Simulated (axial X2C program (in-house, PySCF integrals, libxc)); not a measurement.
## Relativistic diatomic calculation for AuGa⁺

AuGa⁺, single determinant with Ω = 1/2. Level asked for: HF, two-component X2C with atomic mean-field Coulomb and Gaunt terms, Au dyall-cv3z, Ga dyall-cv3z (cores contracted) (axial X2C program (in-house, PySCF integrals, libxc)).

The input:
```
{"zs": [79, 31], "q": 1, "bas": ["dyall-cv3z", "dyall-cv3z"], "levels": ["PBE0", "HF", "r2SCAN0"], "cc": true, "r0": 2.48, "thr": -1.0, "nmax": 90, "npts": 10, "nst": 2, "ntry": 6}
```

The line is the task of a batch: nuclear charges, charge, bases, the levels to run, a first guess of the distance and further settings. This report covers HF with spin-orbit coupling. The log is that of the reference distance 2.452 Å.

Hardware: 1 thread of AMD EPYC (Zen 3), 200 GiB of memory available, shared host.

Launched within a batch (the task file carries these settings):
```bash
python <driver script> task.json out
```

Log:
```
two-component X2C + atomic mean field  HF
basis functions 286  fitting functions 1477  grid points 5801
iter        total energy     max residual
   1     -20952.805956069     1.20e+00
   2     -20952.861021536     1.57e-02
   3     -20952.863273909     1.84e-02
   4     -20952.865367406     2.88e-03
   5     -20952.865845301     1.98e-03
   6     -20952.866077884     1.45e-03
   7     -20952.866298970     6.37e-04
   8     -20952.866378038     2.73e-04
   9     -20952.866389648     1.41e-04
  10     -20952.866392714     9.04e-05
  11     -20952.866393818     4.70e-05
  12     -20952.866394140     1.69e-05
  13     -20952.866394181     8.06e-06
  14     -20952.866394189     4.60e-06
  15     -20952.866394191     2.39e-06
converged
one-electron -29790.36361021  Coulomb 8765.81975090  exact exchange -438.53203744  xc functional 0.00000000  nuclear repulsion 528.52976735  atomic mean-field constant -18.32026479
```

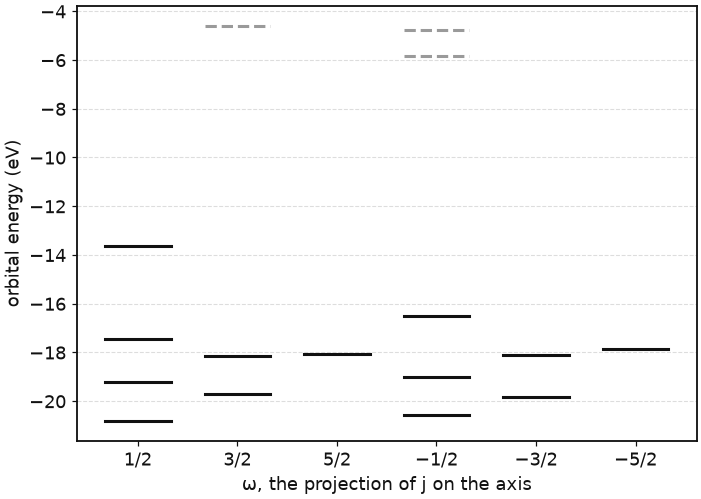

*Orbital energies near the frontier at 2.45 Å, filled (solid) and empty (dashed).*

The highest filled spinor (1/2; 52 % Ga p, 37 % Au s) lies at −13.63 eV, the lowest empty one (−1/2; 42 % Ga p, 42 % Au s) at −5.84 eV.

Outcome:

- outcome: not converged in a step after the SCF shown
- wall time: 12 s
- peak memory: 0.87 GiB

Diagnosis:

The SCF whose log is shown converged, but a later step did not. The run therefore gave no full result. Hartree–Fock lacks correlation, so it usually binds too weakly.
